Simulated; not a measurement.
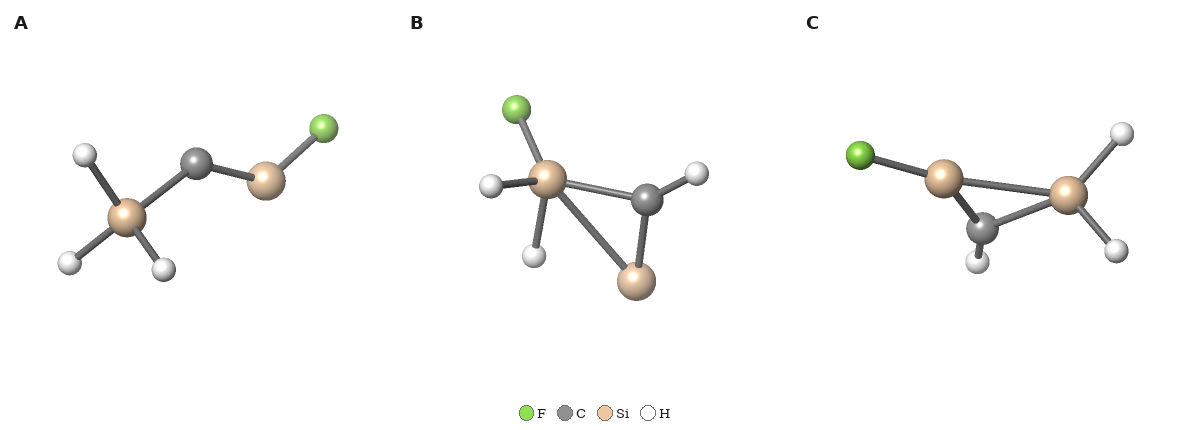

3 stationary structures of one formula. Geometries: PBE0-D4/def2-TZVP. Electronic energies: RHF-CCSD(T) (frozen core)/def2-TZVPP, without zero-point energy. No frequency run is at hand to confirm each as a minimum. Each is one conformer, not always the lowest.

> Which structure is the most stable?

B is lowest (C1); C lies 91.0 kJ/mol above it (Cs), A lies 221.8 kJ/mol above it (Cs).

Timing: 3 timed runs behind this (CCSD(T)/def2-TZVPP; inputs of 7 atoms) took 14 to 17 s of wall time each, on 2 threads of AMD EPYC 9R45. The hosts were shared, and the program was a development build.
